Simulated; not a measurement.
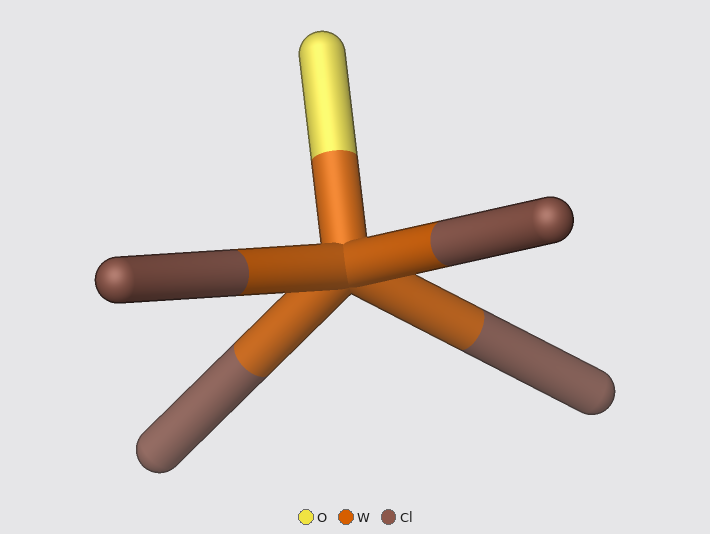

The structure as it stands in the input.

Input:

```yaml
crystal:
  periodic: [false, false, false]
  atoms:
    - {symbol: O, position_ang: [-1.731645, -0.141220, 0.210475]}
    - {symbol: W, position_ang: [-0.081611, -0.017343, 0.003413]}
    - {symbol: Cl, position_ang: [0.787940, -1.019266, 1.866372]}
    - {symbol: Cl, position_ang: [0.474312, -1.929757, -1.121557]}
    - {symbol: Cl, position_ang: [0.146701, 1.067050, -1.997241]}
    - {symbol: Cl, position_ang: [0.446403, 1.976438, 0.992338]}
basis:
  gaussian: {orbitals: def2-SVP}
hamiltonian: {xc: {name: PBE}}
md: {timestep: 0.5 fs, n_steps: 50, ensemble: nve, temperature: 1000, initial_velocities: maxwell_boltzmann, seed: 940}
```

It was started with:

```sh
dft run in.yaml --threads 2 --pin off --events-out ev --progress --plain --max-ram 32768MiB --backend cpu
```

What the program printed (its end):

```
mean field -53931.41716937 eV, -1981.9430249467 hartree, gradient 1.6e-5 eV, S^2 0.000000; 0 other end points of the search recorded, 0 dependent functions left out
the calculation of the forces begins
reference -53931.41723359 eV, -1981.9430273069 hartree; 45, 45 occupied and 73, 73 virtual orbitals, 1230 factors
1230 factors; their error is unknown
mean field -53931.41716937 eV, -1981.9430249467 hartree, gradient 1.6e-5 eV, S^2 0.000000; 1 other end points of the search recorded, 0 dependent functions left out
the calculation of the forces begins
reference -53931.41723359 eV, -1981.9430273069 hartree; 45, 45 occupied and 73, 73 virtual orbitals, 1230 factors
md step    50: t =    25.00 fs  T =   445.3 K  F+E_penalty+E_count = -53931.41716937 eV  E_kin = 0.230221 eV  conserved = -53931.18694805 eV  (34 SCF iters)
Total energy: -53931.41723359 eV, -1981.9430273069 hartree
Atom 0 at    -1.676147    -0.193188     0.186308 Å, force    -3.959928    -0.241098     0.591276 eV/Å
Atom 1 at    -0.060485    -0.033431     0.045700 Å, force     3.879350     1.505703    -2.631296 eV/Å
Atom 2 at     0.812691    -1.043267     1.862229 Å, force     0.284598    -0.221613     0.586705 eV/Å
Atom 3 at     0.350640    -1.999854    -1.219040 Å, force     0.032902     0.613268     0.469115 eV/Å
Atom 4 at     0.217871     1.117646    -2.105541 Å, force    -0.095329    -0.651885     1.267131 eV/Å
Atom 5 at     0.339550     2.126827     0.993873 Å, force    -0.141594    -1.004375    -0.282930 eV/Å
Dipole moment:     0.101310    -0.126990     0.246396 e Å
```

The calculation finished and met its thresholds.

Run time: the run behind this (6 atoms in its input) needed 2.1 min of wall time on 2 threads of AMD EPYC 7R13. The host was shared, so the time is rough. The program was a development build.
